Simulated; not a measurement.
# SiC/Be2C/MgB2: a contact from a semiconductor to a metal, part 4 of 5

Wanted: barrier heights, local density of states and T(E) for SiC/Be2C/MgB2. The semiconductor is SiC zinc blende(111), undoped, with its far face capped by hydrogen, and the metal is MgB2 AlB2(0001), with Be2C fluorite(111) between them (whole trilayers). After relaxation the nearest pair at the metal is Mg–Be at 2.72 Å, at a slant. The common net has a side of 3.097 Å, which strains the semiconductor by +0.0 %, the layer between by +1.1 % and the metal by +0.9 %, against typed lattice constants near PBE's. The first steps treat the bulk crystals alone.

PBE DFT, plane waves, PAW files (the session's first sound run).

So far. Step 4 (Relaxing the interfaces): The largest force component on a free atom ends at 0.029 eV/Å. At one or more of this run's solves the program warned of density in the dipole ramp over its bound, where dipole, forces and levels can be off. Step 5 (The contact's transmission, atomic planes in the …): The semiconductor's channels close between -1.00 and +0.45 eV.

## Step 6: T(E) from the semiconductor into the metal, atomic planes in the barrier 9, gap between the electrodes 10.47 Å

Level of this step: PBE DFT, plane waves, PAW files; ballistic transmission by layer matching between semi-infinite leads.

System of this step: SiC/Be2C/MgB2. The cell holds 42 atoms: 10 C, 7 Si, 6 Be, 6 Mg, 12 B and 1 H. Cell: a = 3.097 Å, b = 3.097 Å, c = 60.508 Å, α = 90.0°, β = 90.0°, γ = 120.0°. Regions: left electrode, 14 atoms (7 C and 7 Si); barrier, 9 atoms (6 Be and 3 C); right electrode, 18 atoms (6 Mg and 12 B). Vacuum lies along c.

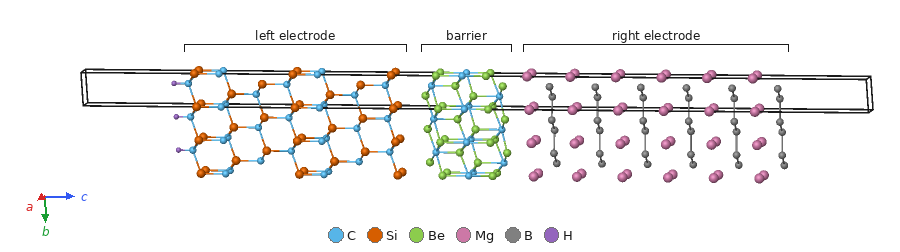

The cell of this step (carbon blue, silicon orange, beryllium green, magnesium pink, boron grey, hydrogen purple). Bonds to atoms that aren't drawn are left out. 1×3×1 cells are drawn. Some periodic images of atoms are drawn too.

A thicker layer between them.

Input file input.yaml:

```yaml
crystal:
  lattice:
    - [3.097, 0.0, 0.0]
    - [-1.5485, 2.6820806755, 0.0]
    - [0.0, 0.0, 60.5082978862]
  atoms:
    - { symbol: C, position: [0.66666667, 0.33333333, 0.1338659371] }
    - { symbol: Si, position: [0.0, 0.0, 0.1443125925] }
    - { symbol: C, position: [0.0, 0.0, 0.1756564439] }
    - { symbol: Si, position: [0.33333333, 0.66666667, 0.1861030992] }
    - { symbol: C, position: [0.33333333, 0.66666667, 0.2174469506] }
    - { symbol: Si, position: [0.66666667, 0.33333333, 0.227893606] }
    - { symbol: C, position: [0.66666667, 0.33333333, 0.2592374573] }
    - { symbol: Si, position: [0.0, 0.0, 0.2696841127] }
    - { symbol: C, position: [0.0, 0.0, 0.3010279641] }
    - { symbol: Si, position: [0.33333333, 0.66666667, 0.3114746195] }
    - { symbol: C, position: [0.33333333, 0.66666667, 0.3428184708] }
    - { symbol: Si, position: [0.66666667, 0.33333333, 0.3532651262] }
    - { symbol: C, position: [0.66666667, 0.33333333, 0.3846984314] }
    - { symbol: Si, position: [0.0, 0.0, 0.3948823248] }
    - { symbol: Be, position: [0.33333333, 0.66666667, 0.4330172746] }
    - { symbol: C, position: [0.66666667, 0.33333333, 0.4435463447] }
    - { symbol: Be, position: [0.0, 0.0, 0.4518555057] }
    - { symbol: Be, position: [0.66666667, 0.33333333, 0.4738346763] }
    - { symbol: C, position: [0.0, 0.0, 0.4852523094] }
    - { symbol: Be, position: [0.33333333, 0.66666667, 0.4939086567] }
    - { symbol: Be, position: [0.0, 0.0, 0.5156656774] }
    - { symbol: C, position: [0.33333333, 0.66666667, 0.5273324029] }
    - { symbol: Be, position: [0.66666667, 0.33333333, 0.5341665466] }
    - { symbol: Mg, position: [0.0, 0.0, 0.5679605655] }
    - { symbol: B, position: [0.33333333, 0.66666667, 0.5945211303] }
    - { symbol: B, position: [0.66666667, 0.33333333, 0.5937262806] }
    - { symbol: Mg, position: [0.0, 0.0, 0.6229948072] }
    - { symbol: B, position: [0.33333333, 0.66666667, 0.652030205] }
    - { symbol: B, position: [0.66666667, 0.33333333, 0.652030205] }
    - { symbol: Mg, position: [0.0, 0.0, 0.6810656029] }
    - { symbol: B, position: [0.33333333, 0.66666667, 0.7101010007] }
    - { symbol: B, position: [0.66666667, 0.33333333, 0.7101010007] }
    - { symbol: Mg, position: [0.0, 0.0, 0.7391363985] }
    - { symbol: B, position: [0.33333333, 0.66666667, 0.7681717964] }
    - { symbol: B, position: [0.66666667, 0.33333333, 0.7681717964] }
    - { symbol: Mg, position: [0.0, 0.0, 0.7972071942] }
    - { symbol: B, position: [0.33333333, 0.66666667, 0.826242592] }
    - { symbol: B, position: [0.66666667, 0.33333333, 0.826242592] }
    - { symbol: Mg, position: [0.0, 0.0, 0.8552779898] }
    - { symbol: B, position: [0.33333333, 0.66666667, 0.8843133877] }
    - { symbol: B, position: [0.66666667, 0.33333333, 0.8843133877] }
    - { symbol: H, position: [0.66666667, 0.33333333, 0.1156866123] }
kpoints:
  mp_grid: { grid: [12, 12, 1] }
scf:
  occupations: { method: fermi_dirac, width: 0.1 }
  max_iter: 150
hamiltonian:
  xc: pbe
efield:
  axis: 3
  dipole_correction: true
output:
  transmission:
    kmesh: [18, 18]
    e_range: [-2.5, 2.5]
    de: 0.05
    leads: [[5, 7], [32, 35]]
  dos: { projected: true, e_range: [-6, 5], de: 0.05 }
  write_potential: true
  write_density: true
  volumetric_format: npy
```

Started as:

```bash
$ dft run input.yaml --threads 4 --pin off --max-ram 16384MiB --backend cpu --events-out ev --progress --plain --runs-dir out
```

Numbers of over 12 decimals in the logs are rounded to 6 here.

The program printed:

```text
[...]
Crystal: 42 atoms, lattice volume = 502.606 Å³
Basis set: ecut = 420 eV, 9791 PW (Γ)
Bands: 131, of which v1, the nominal top of the filled ones, is band 89 counted from 1 (88 counted from 0)
Symmetry: 6 space group operations
[...]
k-points: 19 of 144 (time reversal used)
[...]
SCF iter   1: F=—  HF=-20949.407076 eV  |F-HF|=—  |Δ(HF+E_count)|=         —  Δρ=5.46e-3  dr2=1.91e1  ethr=1.77e-3  p=-0.212 e·Å  D=-7.64e-2 V/Å  ΔV_dip=4.62 eV  dr2_dipole=2.92e1  V_vac-E_F(+/−)=6.20/1.58 eV  ⟨swp⟩=9.8  Hψ=14555  notcnv=0  defer=355
[...]
SCF iter  14: F=-20949.182263 eV  HF=-20949.182263 eV  |F-HF|=1.21e-8  |Δ(HF+E_count)|=   5.42e-9  Δρ=7.01e-7  dr2=1.26e-8  ethr=5.65e-11  p=-0.122 e·Å  D=-4.40e-2 V/Å  ΔV_dip=2.66 eV  dr2_dipole=1.71e-9  V_vac-E_F(+/−)=5.88/3.22 eV  ⟨swp⟩=2.7  Hψ=4620  notcnv=0
[...]
SCF 1 converged in 14 iterations: F = -20949.182263 eV  dr2 = 1.26e-8
[...]
transmission: 203 of 1998 steps passed
transmission: 403 of 1998 steps passed
[...]
transmission: 1998 of 1998 steps passed
[...]
SCF converged after 14 iterations
Free energy (F): -20949.182263 eV
[...]
Internal energy: -20948.981700 eV  (E = F + TS)
E sigma→0 (E₀):  -20949.081982 eV
Entropy (-TS):   -0.200563 eV (-4.775 meV/atom)
Fermi energy:    6.426564 eV
Dipole field:    D = -0.044064 V/Å  (p = -0.122392 e·Å, saw-weighted, corrected)
Work function:   Φ+ = 5.8839 eV (in doubt: plateau slope 3.1e-2 eV/Å)   Φ− = 3.2210 eV
[...]
--- Band table (eV; the first three rows and the last of 19) ---
  k-point 0: bands = [... 85 lower, 7.1122, 7.1122, 7.5137, 7.6881, 7.6881, 8.8557, 8.9604, 10.1164, ... 38 higher]
  k-point 1: bands = [... 85 lower, 6.7073, 6.8201, 7.1575, 7.4318, 7.4691, 8.9423, 9.0831, 10.1462, ... 38 higher]
  k-point 2: bands = [... 85 lower, 6.0740, 6.1812, 6.7179, 6.8538, 7.2994, 9.2216, 9.4313, 10.2002, ... 38 higher]
  k-point 18: bands = [... 85 lower, 5.0016, 5.5246, 5.7533, 6.2855, 6.3831, 6.6737, 7.2389, 7.5780, ... 38 higher]
--- Transmission ---
  basis      : 73 plane waves across, 54 finite elements along
  points     : 37, standing for a mesh of 18 x 18
[...]
channels       : 0.000000e0 a spin
[...]
slowest decay  : 0.1604 /Å at (0.5000, 0.0000)
  crystal 1  : B2Mg1, at the sites [32, 35], period 3.5138 Å, over 17.57 Å; its Hamiltonian steps by up to 101.2 meV: too much for a lead, lay more layers or, if its atoms are ordered, name the step of that order
[...]
channels       : 7.901235e-1 a spin
[...]
slowest decay  : 0.1134 /Å at (0.3333, 0.1111)
  junction   : crystal 0 to crystal 1, 16.95 to 45.03 Å
    transmission   : 0.000000e0 a spin
[...]
```

It took 2.4 min on 4 threads of Arm Neoverse V2, shared host; peak memory 2.4 GiB; 9.2 min of CPU time.

This step gave:

| Item | Value |
| --- | --- |
| free energy | -20949.1823 eV |
| Fermi energy | 6.427 eV |
| potential step in the lower lead | 10.3 meV |
| potential step in the upper lead | 101.2 meV |

One spin. Transmission, zone mean against energy, zero at the Fermi level:

```csv
energy (eV),"transmission, zone mean"
-2.5000,0.178
-2.2500,0.293
-2.0000,0.161
-1.7500,0.0687
-1.5000,0.00190
-1.2500,6.3e-7
-1.0000,0
-0.7500,0
-0.5000,0
-0.2500,0
0.0000,0
0.2500,0
0.5000,5.2e-4
0.7500,0.00359
1.0000,0.00651
1.2500,0.00977
1.5000,0.0144
1.7500,0.0239
2.0000,0.0600
2.1000,0.0852
2.2500,0.0723
2.5000,0.0545
```

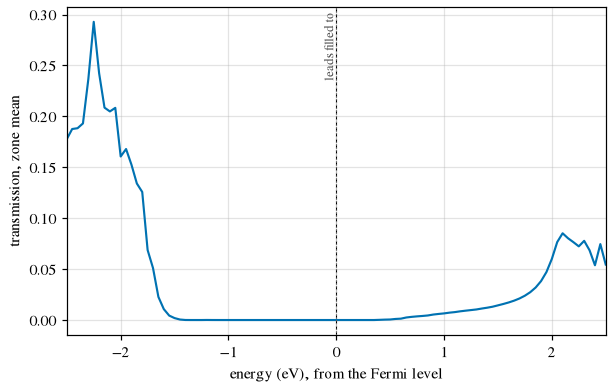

Transmission, zone mean, plotted against energy.

One spin. The open channels, zone mean by energy, zero at the Fermi level:

```csv
energy (eV),lower lead,upper lead
-2.5000,1.52,1.01
-2.2500,1.35,1.03
-2.0000,0.972,0.926
-1.7500,0.676,0.929
-1.5000,0.435,0.855
-1.2500,0.287,0.772
-1.0000,0.00926,0.827
-0.7500,0,0.920
-0.5000,0,0.846
-0.2500,0,0.827
0.0000,0,0.790
0.2500,0,0.716
0.5000,0.00926,0.620
0.7500,0.0648,0.596
1.0000,0.139,0.577
1.2500,0.176,0.614
1.5000,0.306,0.596
1.7500,0.343,0.633
2.0000,0.435,0.716
2.2500,0.528,0.772
2.5000,0.602,0.827
```

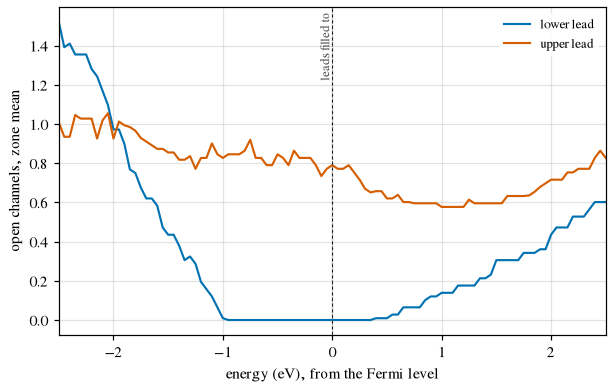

Open channels, zone mean, plotted against energy.

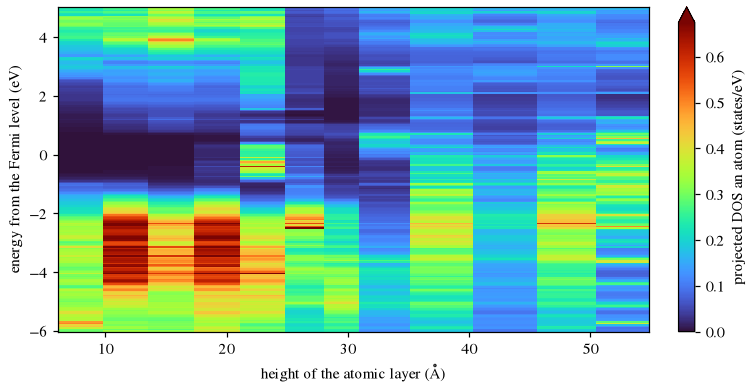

Projected DOS an atom over height of the atomic layer and energy from the Fermi level. Layers: H C Si C Si C Si C Si C Si C Si C Si Be C Be Be C Be Be BeC Mg B2 Mg B2 Mg B2 Mg B2 Mg B2 Mg B2; projections on atoms miss part of the total, and the computed bands can run out at the top of the range; a column is the mean of 3 neighbouring layers, the last of those left over.

The semiconductor's channels close between -1.00 and +0.40 eV. In the worse lead the potential repeats within 101 meV, which the program flags as too much for a lead, so the metal lead, which has this step, is on the short side. At one or more of this run's solves the program warned of density in the dipole ramp over its bound, where dipole, forces and levels can be off.

## Step 7: The contact's transmission, atomic planes in the barrier 12, gap between the electrodes 13 Å

System of this step: SiC/Be2C/MgB2. The cell holds 45 atoms: 11 C, 7 Si, 8 Be, 6 Mg, 12 B and 1 H. Cell: a = 3.097 Å, b = 3.097 Å, c = 63.039 Å, α = 90.0°, β = 90.0°, γ = 120.0°. Regions: left electrode, 14 atoms (7 C and 7 Si); barrier, 12 atoms (8 Be and 4 C); right electrode, 18 atoms (6 Mg and 12 B). Vacuum lies along c.

A thicker layer between them.

Input file input.yaml:

```yaml
crystal:
  lattice:
    - [3.097, 0.0, 0.0]
    - [-1.5485, 2.6820806755, 0.0]
    - [0.0, 0.0, 63.0394205618]
  atoms:
    - { symbol: C, position: [0.66666667, 0.33333333, 0.1284910288] }
    - { symbol: Si, position: [0.0, 0.0, 0.138518236] }
    - { symbol: C, position: [0.0, 0.0, 0.168603587] }
    - { symbol: Si, position: [0.33333333, 0.66666667, 0.1786307943] }
    - { symbol: C, position: [0.33333333, 0.66666667, 0.2087161453] }
    - { symbol: Si, position: [0.66666667, 0.33333333, 0.2187433526] }
    - { symbol: C, position: [0.66666667, 0.33333333, 0.2488287036] }
    - { symbol: Si, position: [0.0, 0.0, 0.2588559108] }
    - { symbol: C, position: [0.0, 0.0, 0.2889412618] }
    - { symbol: Si, position: [0.33333333, 0.66666667, 0.2989684691] }
    - { symbol: C, position: [0.33333333, 0.66666667, 0.3290538201] }
    - { symbol: Si, position: [0.66666667, 0.33333333, 0.3390810274] }
    - { symbol: C, position: [0.66666667, 0.33333333, 0.3692522405] }
    - { symbol: Si, position: [0.0, 0.0, 0.3790272361] }
    - { symbol: Be, position: [0.33333333, 0.66666667, 0.4156310133] }
    - { symbol: C, position: [0.66666667, 0.33333333, 0.4257373261] }
    - { symbol: Be, position: [0.0, 0.0, 0.4337128625] }
    - { symbol: Be, position: [0.66666667, 0.33333333, 0.454809538] }
    - { symbol: C, position: [0.0, 0.0, 0.4657687368] }
    - { symbol: Be, position: [0.33333333, 0.66666667, 0.4740775194] }
    - { symbol: Be, position: [0.0, 0.0, 0.4949609648] }
    - { symbol: C, position: [0.33333333, 0.66666667, 0.5059201636] }
    - { symbol: Be, position: [0.66666667, 0.33333333, 0.5142289462] }
    - { symbol: Be, position: [0.33333333, 0.66666667, 0.5351123915] }
    - { symbol: C, position: [0.66666667, 0.33333333, 0.5463106813] }
    - { symbol: Be, position: [0.0, 0.0, 0.5528704244] }
    - { symbol: Mg, position: [0.33333333, 0.66666667, 0.5853075652] }
    - { symbol: B, position: [0.66666667, 0.33333333, 0.6108016854] }
    - { symbol: B, position: [0.0, 0.0, 0.6100387501] }
    - { symbol: Mg, position: [0.33333333, 0.66666667, 0.6381321036] }
    - { symbol: B, position: [0.66666667, 0.33333333, 0.6660016888] }
    - { symbol: B, position: [0.0, 0.0, 0.6660016888] }
    - { symbol: Mg, position: [0.33333333, 0.66666667, 0.6938712739] }
    - { symbol: B, position: [0.66666667, 0.33333333, 0.7217408591] }
    - { symbol: B, position: [0.0, 0.0, 0.7217408591] }
    - { symbol: Mg, position: [0.33333333, 0.66666667, 0.7496104443] }
    - { symbol: B, position: [0.66666667, 0.33333333, 0.7774800295] }
    - { symbol: B, position: [0.0, 0.0, 0.7774800295] }
    - { symbol: Mg, position: [0.33333333, 0.66666667, 0.8053496147] }
    - { symbol: B, position: [0.66666667, 0.33333333, 0.8332191999] }
    - { symbol: B, position: [0.0, 0.0, 0.8332191999] }
    - { symbol: Mg, position: [0.33333333, 0.66666667, 0.861088785] }
    - { symbol: B, position: [0.66666667, 0.33333333, 0.8889583702] }
    - { symbol: B, position: [0.0, 0.0, 0.8889583702] }
    - { symbol: H, position: [0.66666667, 0.33333333, 0.1110416298] }
kpoints:
  mp_grid: { grid: [12, 12, 1] }
scf:
  occupations: { method: fermi_dirac, width: 0.1 }
  max_iter: 150
hamiltonian:
  xc: pbe
efield:
  axis: 3
  dipole_correction: true
output:
  transmission:
    kmesh: [18, 18]
    e_range: [-2.5, 2.5]
    de: 0.05
    leads: [[5, 7], [35, 38]]
  dos: { projected: true, e_range: [-6, 5], de: 0.05 }
  write_potential: true
  write_density: true
  volumetric_format: npy
```

The program printed:

```text
[...]
Crystal: 45 atoms, lattice volume = 523.631 Å³
Basis set: ecut = 420 eV, 10195 PW (Γ)
Bands: 138, of which v1, the nominal top of the filled ones, is band 93 counted from 1 (92 counted from 0)
Symmetry: 6 space group operations
[...]
k-points: 19 of 144 (time reversal used)
[...]
points     : 37, standing for a mesh of 18 x 18
[...]
channels       : 0.000000e0 a spin
[...]
slowest decay  : 0.1630 /Å at (0.5000, 0.0000)
[...]
channels       : 7.901235e-1 a spin
[...]
slowest decay  : 0.1133 /Å at (0.3333, 0.1111)
  junction   : crystal 0 to crystal 1, 16.95 to 47.56 Å
    transmission   : 0.000000e0 a spin
[...]
[key lines of the parts left out:]
SCF converged after 14 iterations
Free energy (F): -21386.286144 eV
Fermi energy:    6.558766 eV
Dipole field:    D = -0.041955 V/Å  (p = -0.121409 e·Å, saw-weighted, corrected)
Work function:   Φ+ = 5.8812 eV (in doubt: plateau slope 3.6e-2 eV/Å)   Φ− = 3.2402 eV
```

Elapsed: 2.6 min, on 4 threads; peak memory 2.6 GiB.

The semiconductor's channels close between -1.00 and +0.40 eV. In the worse lead the potential repeats within 101 meV, which the program flags as too much for a lead, so the metal lead, which has this step, is on the short side. At one or more of this run's solves the program warned of density in the dipole ramp over its bound, where dipole, forces and levels can be off.

## Step 8: Comparing the runs

Times are for 4 threads of Arm Neoverse V2, shared host. The runs compared:

```csv
no.,gap between the electrodes (Å),potential step in the lower lead (meV),time,memory (GiB)
1,7.94,7.7,2.1 min,2.3
2,10.47,10.3,2.4 min,2.4
3,13,11.9,2.6 min,2.6
```

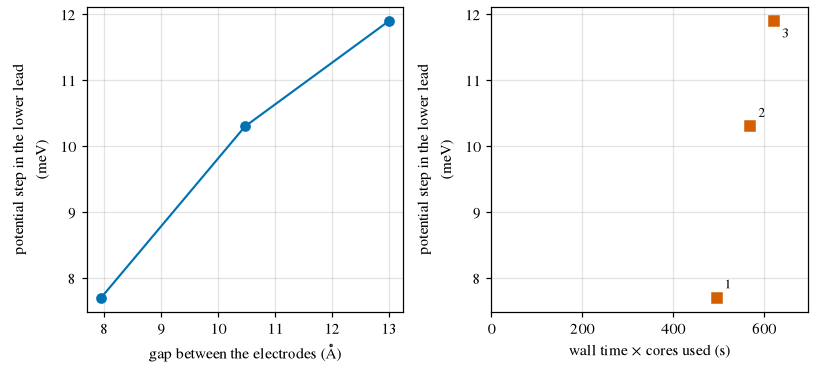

The series as plots; the last panel sets the first result against cost, with the runs numbered as in the table.

The runs together. Table of transmission, zone mean by energy, zero at the Fermi level:

```csv
energy (eV),7.94,10.47,13
-2.5000,0.366,0.178,0.0777
-2.3500,0.374,0.193,0.104
-2.2500,0.357,0.293,0.0821
-2.1500,0.287,0.209,0.167
-2.0000,0.191,0.161,0.122
-1.9500,0.152,0.168,0.145
-1.7500,0.0335,0.0687,0.0836
-1.5000,0.00198,0.00190,0.00591
-1.2500,1.3e-6,6.3e-7,1.1e-6
-1.0000,0,0,0
-0.7500,0,0,0
-0.5000,0,0,0
-0.2500,0,0,0
0.0000,0,0,0
0.2500,0,0,0
0.5000,9.3e-4,5.2e-4,2.3e-4
0.7500,0.00920,0.00359,0.00198
1.0000,0.0195,0.00651,0.00451
1.2500,0.0257,0.00977,0.00976
1.5000,0.0254,0.0144,0.0301
1.7500,0.0224,0.0239,0.0957
2.0000,0.0211,0.0600,0.0703
2.1000,0.0287,0.0852,0.0596
2.2500,0.0311,0.0723,0.0330
2.5000,0.0632,0.0545,0.0579
```

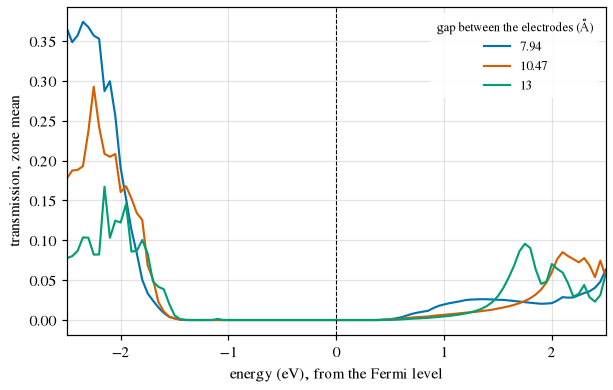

Transmission, zone mean against energy.

(Continued in part 5 of 5.)

[Logs are printed without paths, hosts, clocks, repeated set-up lines and the standing remarks that a program may print on its own settings, such as how far it seeks lower states.]

[Hosts, paths, dates, database ids (printed as entryN), source tags and the programs' standing remarks are cut or masked in the printed files.]
